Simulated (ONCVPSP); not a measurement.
Pseudopotential generation for Yb

Ytterbium (Yb, Z = 70), core [Kr] 4d10, reference valence 4f13 5s2 5p6 5d1 6s2, valence charge 24. Level asked for: ONCV potential, PBEsol, scalar-relativistic, made with ONCVPSP 4.0.1.

What the run reported:

| quantity | value |
| --- | --- |
| outcome | ended with an error |
| hardware | 1 CPU thread, shared host |

What went wrong:

The generator stopped with the message “ERROR pspot: first pseudo wave function has node, program will stop”. In words: the optimised pseudo-wave of the first projector has a node, so the radial equation cannot be inverted for a potential. It was at work on the s channel when it stopped.

The input:
```
# ATOM AND REFERENCE CONFIGURATION
# atsym  z   nc   nv     iexc    psfile
  Yb 70.00    9    5  -116133      upf
#
#   n    l    f
    1    0    2.00
    2    0    2.00
    2    1    6.00
    3    0    2.00
    3    1    6.00
    3    2   10.00
    4    0    2.00
    4    1    6.00
    4    2   10.00
    4    3   13.00
    5    0    2.00
    5    1    6.00
    5    2    1.00
    6    0    2.00
#
# PSEUDOPOTENTIAL AND OPTIMIZATION
# lmax
    3
#
#   l,   rc,      ep,       ncon, nbas, qcut
    0    1.60    0.00    3    7    8.20
    1    1.85    0.00    4    7    6.30
    2    2.80    0.00    4    9    5.20
    3    0.70    0.00    4    9   20.80
#
# LOCAL POTENTIAL
# lloc, lpopt,  rc(5),   dvloc0
    4    5    0.60    6.00
#
# VANDERBILT-KLEINMAN-BYLANDER PROJECTORs
# l, nproj, debl
    0    3    3.40
    1    1    3.60
    2    1    2.00
    3    1    0.60
#
# MODEL CORE CHARGE
# icmod, fcfact, rcfact
    1    0.35    0.00
#
# LOG DERIVATIVE ANALYSIS
# epsh1, epsh2, depsh
   -4.00    5.00    0.02
#
# OUTPUT GRID
# rlmax, drl
    6.00    0.01
#
# TEST CONFIGURATIONS
# ncnf
    4
# nvcnf
#   n    l    f
    5
    4    3   14.00
    5    0    2.00
    5    1    6.00
    5    2    0.00
    6    0    2.00
#
    5
    4    3   14.00
    5    0    2.00
    5    1    6.00
    5    2    0.00
    6    0    1.00
#
    5
    4    3   14.00
    5    0    2.00
    5    1    6.00
    5    2    0.00
    6    0    0.00
#
    5
    4    3   13.00
    5    0    2.00
    5    1    6.00
    5    2    1.00
    6    0    1.00
#
```

Run as:
```bash
oncvpsp.x < Yb.dat > Yb.out
```

The program's output (extracts):
```
ONCVPSP  (Optimized Norm-Conservinng Vanderbilt PSeudopotential)
scalar-relativistic version 4.0.1

#   n    l    f        energy (Ha)
    1    0    2.00    -2.2501232E+03
    2    0    2.00    -3.8146320E+02
    2    1    6.00    -3.3624432E+02
    3    0    2.00    -8.6207270E+01
    3    1    6.00    -7.2579571E+01
    3    2   10.00    -5.5986392E+01
    4    0    2.00    -1.7177459E+01
    4    1    6.00    -1.2699769E+01
    4    2   10.00    -6.8084253E+00
    4    3   13.00    -3.5432974E-01
    5    0    2.00    -2.1817210E+00
    5    1    6.00    -1.1406390E+00
    5    2    1.00    -6.9092704E-02
    6    0    2.00    -1.6873916E-01

Reference configufation results
  iterations    39
  all-electron total energy (Ha)   -1.40552501D+04

Begin loop to  construct optimized pseudo wave functions
and semi-local pseudopoentials for all angular momenta

   Wellstate for l =  0  n =  8
     eigenvalue =   3.2313
     asymptotic potential =   3.7313
     half-point radius =  3.5878

Calculating optimized projector #   1

 for l=   0

    Fraction of norm inside rc  0.854712
    Optimizing pswf for qcut=   8.19 a_B^-1,  ecut=  33.54 Ha
    Residual kinetic energy error=  6.34D-07 Ha
 ERROR pspot:  first pseudo wave function has node,          program will stop
 ERROR pspot: try changing psp parameters for this l
```

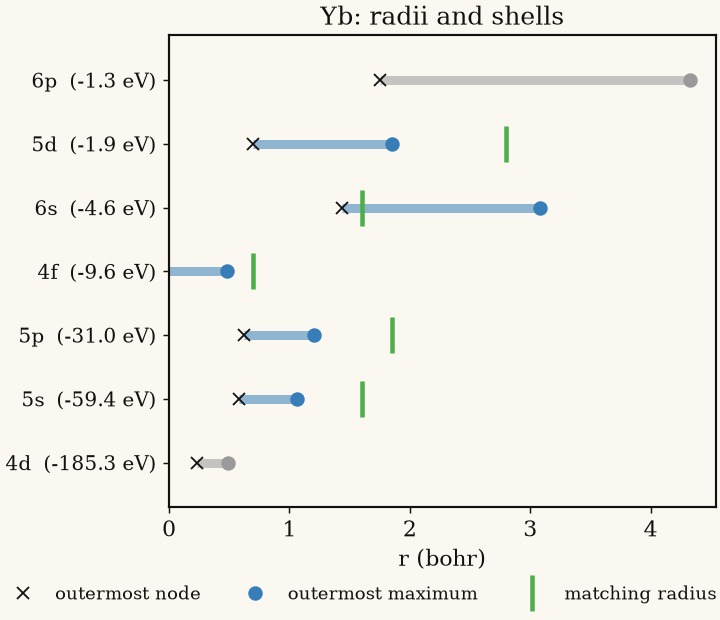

Fig. 1: Outer shells of the all-electron reference atom: each bar runs from the outermost node (or the nucleus) to the outermost maximum of u(r); the tick is the radius chosen for the pseudo-wave. Shells without a tick have no pseudo-wave of their own. Levels, nodes and maxima are from ld1.x, scalar-relativistic.

- Radii against the shells: 5s: 1.60 bohr, outside the maximum; 5p: 1.85 bohr, outside the maximum; 4f: 0.70 bohr, outside the maximum; 6s: 1.60 bohr, between node and maximum; 5d: 2.80 bohr, outside the maximum.

Timing: the ONCVPSP run behind this lasted 0.29 s of wall time on one thread (processor not recorded).
